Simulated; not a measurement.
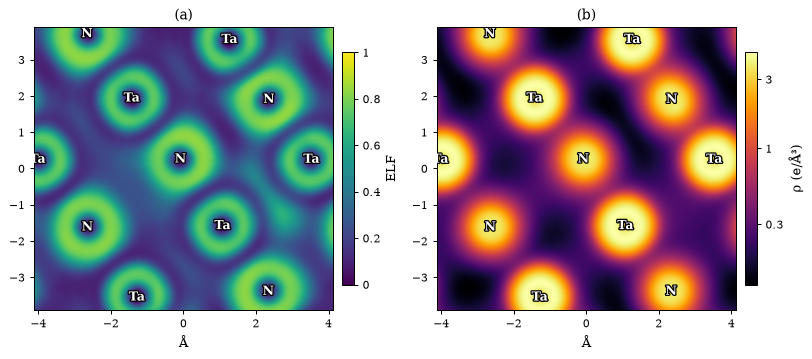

Figure. TaN (cell with a defect). (a) ELF; (b) valence electron density on the (011̄) plane of the calculation cell.

Theory: DFT PBE, scalar-relativistic, plane waves, PAW.

Core electrons are frozen (PAW), and the valence fields are smoothed inside the atomic spheres.

```
CELL_PARAMETERS angstrom
-4.34448 4.37931 4.35578
4.33589 -4.34711 4.31500
4.34920 4.35184 -4.32358
ATOMIC_POSITIONS crystal
Ta 0.98269 0.23348 0.72512
Ta 0.99487 0.50304 0.51108
Ta 0.99388 0.75935 0.27790
Ta 0.00349 0.97715 0.96731
Ta 0.26133 0.25335 0.50855
Ta 0.27052 0.50284 0.26430
Ta 0.49615 0.75010 0.73945
Ta 0.24105 0.75008 0.98605
Ta 0.51277 0.00842 0.50549
Ta 0.49970 0.24859 0.25034
Ta 0.74364 0.49247 0.73706
Ta 0.50920 0.49180 0.00866
Ta 0.74934 0.00998 0.26449
Ta 0.74474 0.26937 0.01939
N 0.49274 0.74714 0.24255
N 0.49842 0.99355 0.99584
N 0.49483 0.24310 0.75292
N 0.51756 0.51364 0.50276
N 0.75544 0.75646 0.00131
N 0.75044 0.01030 0.76274
N 0.00296 0.24415 0.24410
N 0.00699 0.50644 0.00982
N 0.99383 0.74905 0.73124
N 0.23746 0.99099 0.24344
N 0.99653 0.99757 0.50121
N 0.24267 0.24972 0.99571
N 0.25552 0.49932 0.75405
N 0.25126 0.74855 0.49714
```

Describe what can be read from this map.

- The plane passes through Ta and N nuclei.
- Ta–N (1.98 Å): ρ at the midpoint is about 0.97 e/Å³; the ELF peaks at about 0.80 in the valence shell of N, 0.6 Å from its nucleus, and drops to about 0.25 between the two atoms: no shared electron pair shows on this line.
- Ta–N (2.03 Å): the density is about 0.83 e/Å³ at the midpoint; the ELF peaks at about 0.85 in the valence shell of N, 0.6 Å from its nucleus, and is about 0.20 at the midpoint: no shared electron pair shows on this line.
- Ta–N (2.16 Å): the density is about 0.61 e/Å³ at the midpoint; the ELF peaks at about 0.80 in the valence shell of N, 0.6 Å from its nucleus, and is about 0.20 at the midpoint; no localised pair shows between them.
- Ta–N (2.16 Å): ρ is about 0.61 e/Å³ halfway; the ELF peaks at about 0.80 in the valence shell of N, 0.6 Å from its nucleus, and is about 0.20 at the midpoint; no localised pair shows between them.
- Ta–N (2.21 Å): the density is about 0.54 e/Å³ at the midpoint; the ELF peaks at about 0.80 in the valence shell of N, 0.6 Å from its nucleus, and is about 0.15 at the midpoint; no localised pair shows between them.
- Between the atoms the lowest density in this plane is 0.12 e/Å³.
- The features right at Ta lie inside the PAW spheres, where the map follows smoothed inner orbitals and isn't to be read closely.

Metal or insulator at this level of theory?

It is metallic or semimetallic at this level of theory: no gap opens.

Run time: a run of the PBE cell relaxation behind this (28 atoms in its input) took 31 min on 8 threads of Intel Xeon Platinum 8375C (Ice Lake), with a peak memory of 5.2 GiB. Launch command: `dft run input.yaml --threads 8 --pin off --max-ram 14336MiB --backend cpu --events-out ev --progress --plain --runs-dir out`. The host was shared, so the time is rough. The program was a development build.
